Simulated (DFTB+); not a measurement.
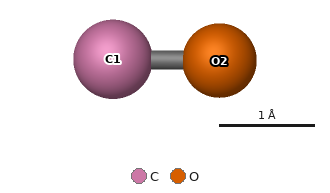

*The input geometry (ball-and-stick view, seen at a tilt; atoms are numbered from 1 in the order of the input).*

**Run report: CO, excited-state calculation**

The run: excited-state calculation of CO, SMILES [C-]#[O+]. Method and program: DFTB2, R-SCC (DFTB+ 25.1).

The geometry comes from this level: PBE0-D4/def2-TZVP.

Input file (dftb_in.hsd)
```
Geometry = xyzFormat {
  <<< "geo.xyz"
}

Hamiltonian = DFTB {
  SCC = Yes
  SlaterKosterFiles = Type2FileNames {
    Prefix = "slakos/"
    Separator = ""
    Suffix = ".spl"
    LowerCaseTypeName = Yes
  }
  MaxAngularMomentum = {
    C = "p"
    O = "p"
  }
  SCCTolerance = 1e-08
  SpinConstants = {
    ShellResolvedSpin = No
    C = -0.023
    O = -0.028
  }
}

ExcitedState = {
  Casida = {
    NrOfExcitations = 5
    Symmetry = Both
    Diagonaliser = Stratmann {}
  }
}

Options = {
  WriteResultsTag = Yes
}

InputVersion = 25.1
```

File geo.xyz
```
2

C      0.479900    -0.155100     0.247200
O     -0.479900     0.155100    -0.247200
```

Machine: 1 thread of Intel Xeon @ 2.60GHz (Ice Lake), 24 GiB of memory available, shared host.

Launch command:
```bash
dftb+ > dftb.out
```

The program's output
```
|  DFTB+ development version (commit: a23bfb2)

Reading input file 'dftb_in.hsd'
Parser version: 14

--------------------------------------------------------------------------------
Reading SK-files:
./slakos/cc.spl
./slakos/co.spl
./slakos/oo.spl
Done.

Processed input in HSD format written to 'dftb_pin.hsd'

Starting initialization...
--------------------------------------------------------------------------------
OpenMP threads:              1
Chosen random seed:          1763704833
Current stacksize:           unlimited
Mode:                        Static calculation
Self consistent charges:     Yes
SCC-tolerance:                 0.100000E-07
Max. scc iterations:                    100
Shell resolved Hubbard:      No
Spin polarisation:           No
Nr. of up electrons:             5.000000
Nr. of down electrons:           5.000000
Periodic boundaries:         No
Electronic solver:           Relatively robust
Casida solver:               Stratmann, SubSpace:   20
Mixer:                       Broyden mixer
Mixing parameter:                  0.200000
Nr. of chrg. vec. in memory:            100
Max. SCC-cycles:                        100
Electronic temperature:              0.100000E-07 H      0.272114E-06 eV
Initial charges:             Set automatically (system chrg:   0.000E+00)
Included shells:             C:  s, p
                             O:  s, p
Extra options:
                             Mulliken analysis

--------------------------------------------------------------------------------

***  Geometry step: 0

 iSCC Total electronic   Diff electronic      SCC error
    1   -0.52923393E+01    0.00000000E+00    0.10723362E-01
    2   -0.52923455E+01   -0.52923393E+01    0.55352144E-02
    3   -0.52923478E+01   -0.62443818E-05    0.46457942E-05
    4   -0.52923478E+01   -0.22693283E-05    0.20833384E-08

>> Stratmann diagonalisation of response matrix
   Total dimension of A+B:     15 inital subspace:     15
>> Stratmann converged

>> Stratmann diagonalisation of response matrix
   Total dimension of A+B:     15 inital subspace:     15
>> Stratmann converged

Total Energy:                       -5.0484535091 H         -137.3754 eV
Extrapolated to 0K:                 -5.0484535091 H         -137.3754 eV
Total Mermin free energy:           -5.0484535091 H         -137.3754 eV
Force related energy:               -5.0484535091 H         -137.3754 eV

--------------------------------------------------------------------------------
--------------------------------------------------------------------------------
--------------------------------------------------------------------------------
Missing                                +       0.00 (100.0%)       0.00 (100.0%)
Total                                  =       0.00 (100.0%)       0.00 (100.0%)
--------------------------------------------------------------------------------
```

File detailed.out
```
Fermi distribution function

Calculation with static geometry

********************************************************************************
 iSCC Total electronic   Diff electronic      SCC error
    4   -0.52923478E+01   -0.22693283E-05    0.20833384E-08
********************************************************************************

 Total charge:    -0.00000000

 Atomic gross charges (e)
 Atom           Charge
    1       0.00443083
    2      -0.00443083

Nr. of electrons (up):     10.00000000
Atom populations (up)
 Atom       Population
    1       3.99556917
    2       6.00443083

l-shell populations (up)
 Atom Sh.   l       Population
    1   1   0       1.61195818
    1   2   1       2.38361100
    2   1   0       1.72839894
    2   2   1       4.27603189

Orbital populations (up)
 Atom Sh.   l   m       Population  Label
    1   1   0   0       1.61195818  s
    1   2   1  -1       0.65855234  p_y
    1   2   1   0       0.72067914  p_z
    1   2   1   1       1.00437952  p_x
    2   1   0   0       1.72839894  s
    2   2   1  -1       1.39174875  p_y
    2   2   1   0       1.40709727  p_z
    2   2   1   1       1.47718587  p_x

Fermi level:                        -0.1893882677 H           -5.1535 eV
Band energy:                        -5.2881498087 H         -143.8979 eV
TS:                                  0.0000000000 H            0.0000 eV
Band free energy (E-TS):            -5.2881498087 H         -143.8979 eV
Extrapolated E(0K):                 -5.2881498087 H         -143.8979 eV
Input / Output electrons (q):     10.0000000000     10.0000000000

Energy H0:                          -5.2923502890 H         -144.0122 eV
Energy SCC:                          0.0000024775 H            0.0001 eV
Total Electronic energy:            -5.2923478115 H         -144.0121 eV
Repulsive energy:                    0.2438943024 H            6.6367 eV
Total energy:                       -5.0484535091 H         -137.3754 eV
Extrapolated to 0:                  -5.0484535091 H         -137.3754 eV
Total Mermin free energy:           -5.0484535091 H         -137.3754 eV
Force related energy:               -5.0484535091 H         -137.3754 eV

Non-constrained calculation

SCC converged

Dipole moment:    0.00803645   -0.00259732    0.00413963 au
Dipole moment:    0.02042662   -0.00660173    0.01052190 Debye
```

File band.out
```
 KPT            1  SPIN            1  KWEIGHT    1.0000000000000000
     1    -26.3559  2.00000
     2    -13.8264  2.00000
     3    -11.2339  2.00000
     4    -11.2339  2.00000
     5     -9.2989  2.00000
     6     -1.0081  0.00000
     7     -1.0081  0.00000
     8     46.4621  0.00000
```

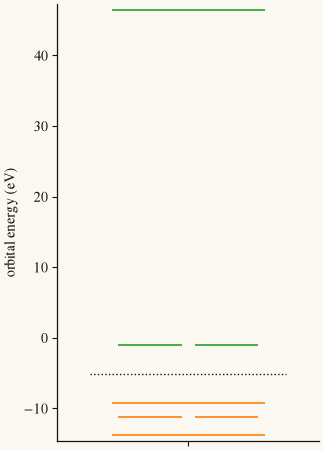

*Orbital energies near the frontier; the dotted line parts filled from empty levels, and levels within 0.02 eV of each other stand side by side.*

Highest filled −9.30 eV, lowest empty −1.01 eV, 8.29 eV apart.

Results in brief

| quantity | value |
| --- | --- |
| outcome | converged |
| total energy | −5.048454 hartree |
| basis functions | 8 |
| HOMO | −9.30 eV |
| LUMO | −1.01 eV |
| dipole moment | 0.02 D |
| lowest excitation | 8.29 eV |
| peak memory | 0.07 GiB |

Time and hardware: the DFTB+ run behind this (2 atoms in its input) needed 0.06 s on one thread of Intel Xeon at 2.6 GHz (Ice Lake). The machine was shared with other jobs, which can slow a run.
